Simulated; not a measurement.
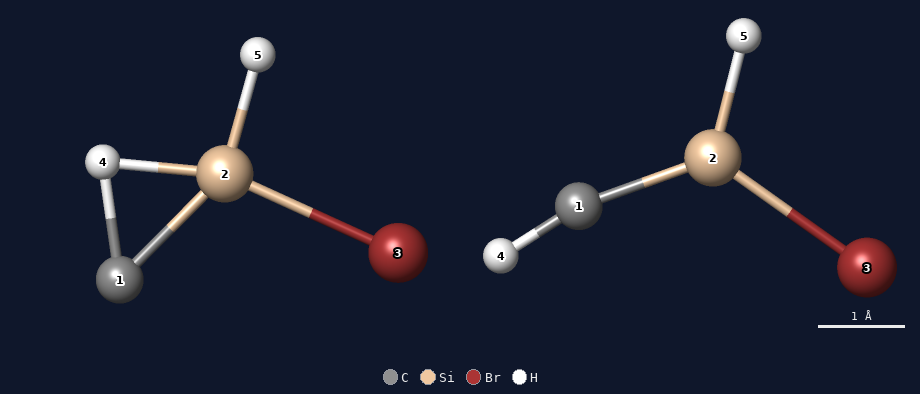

Two geometries of CH2BrSi (multiplicity 2), drawn at one scale. One is the start of a relaxation, the other its converged end. Style: ball-and-stick. Shown face on.

Method: UKS PBE-D4/def2-SVP. Set-up: collinear spin; force threshold 0.02 eV/Å; at most 50 steps.

Which geometry has the lower energy?

The right one is the relaxed one. The run was meant to prepare an end point of a later path (hydrogen shift) calculation, from a guessed geometry; whether the relaxed structure still is that end point isn't judged here. H4 moves most after the best rigid fit: 1.33 Å. Largest moves by element: H 1.33 Å, C 0.87 Å, Si 0.38 Å, Br 0.20 Å. Among the contacts that change: Si2–H4 1.440 → 2.759 Å, C1–H4 1.404 → 1.091 Å, C1–Si2 1.765 → 1.684 Å, Si2–H5 1.464 → 1.489 Å. Bonds break: Si2–H4 (1.44 → 2.76 Å). Among the angles between lasting bonds that change: Si2–C1–H4 52.6° → 167.4°, C1–Si2–H5 151.0° → 124.3°, C1–Si2–Br3 110.1° → 124.4°. Over 12 accepted moves (13 points after the start) the energy falls by 294.3 kJ/mol. Largest force component: 4.4 eV/Å at the start, 0.0051 eV/Å at the end. The line search rejected the trial step at point 10 of the run, counted from 0.

Time and hardware: the PBE-D4/def2-SVP relaxation behind this (5 atoms in its input) took 18 s of wall time on 2 threads of Intel Xeon 6975P-C (Granite Rapids), with a peak memory of 0.21 GiB. The command was `dft run input.yaml --threads 2 --pin off --max-ram 3072MiB --backend cpu --events-out ev --progress --plain --runs-dir out`. The host was shared, and the program was a development build.
